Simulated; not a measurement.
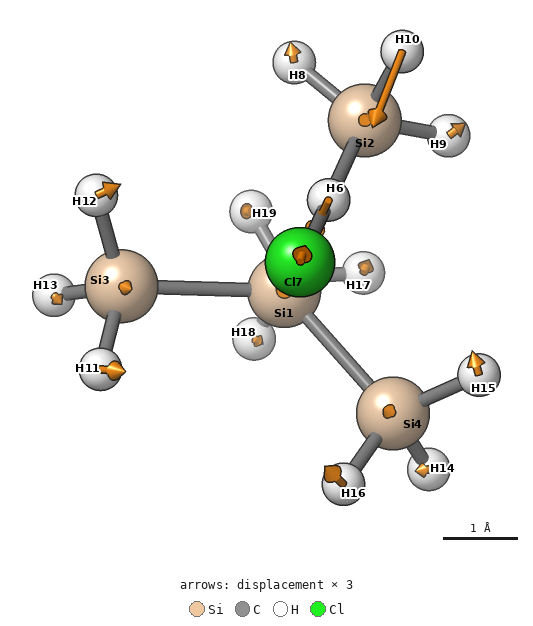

This is a constrained relaxation of CH$_{13}$ClSi$_{4}$. The starting structure is drawn; orange arrows show the displacements, 3 times their true length. The two geometries are superimposed by the best rigid fit.

Style: ball-and-stick. Shown face on.

The reaction that was planned forms Si1–Cl7, Si2–H6 and breaks Si1–Si2, H6–Cl7 (atoms numbered from 1 in input order).

Computed with RKS PBE0-D4/def2-SVP. Settings: held fixed: the distance between atoms 1 (Si) and 7 (Cl), the distance between atoms 2 (Si) and 6 (H), the distance between atoms 1 (Si) and 2 (Si), the distance between atoms 6 (H) and 7 (Cl), counting from 1; force threshold 0.04 eV/Å; at most 150 steps.

> Describe the change and its energy.

The energy falls by 0.392 eV in 5 geometry steps. Largest force component left free by the constraints: 0.65 eV/Å at the start, 0.017 eV/Å at the end. The largest move after the best rigid fit is that of an H atom, 0.45 Å. Largest moves by element: H 0.45 Å, Cl 0.14 Å, Si 0.10 Å, C 0.07 Å. Near-neighbour distances that change, for instance: H–Si 2.324 → 2.070 Å, C–Si 1.925 → 1.889 Å, H–Si 1.461 → 1.491 Å, C–H 1.087 → 1.103 Å. Among the angles between lasting bonds that change: Si–H–Cl 173.4° → 153.4°, H–Si–H 88.5° → 78.2°, Si–Si–Si 122.5° → 116.6°. The run took about 40 s of wall time on a shared GPU.

Hardware: one NVIDIA H100 GPU, with 4 threads of AMD EPYC 7R13. The host and GPU were shared, and the program was a development build.
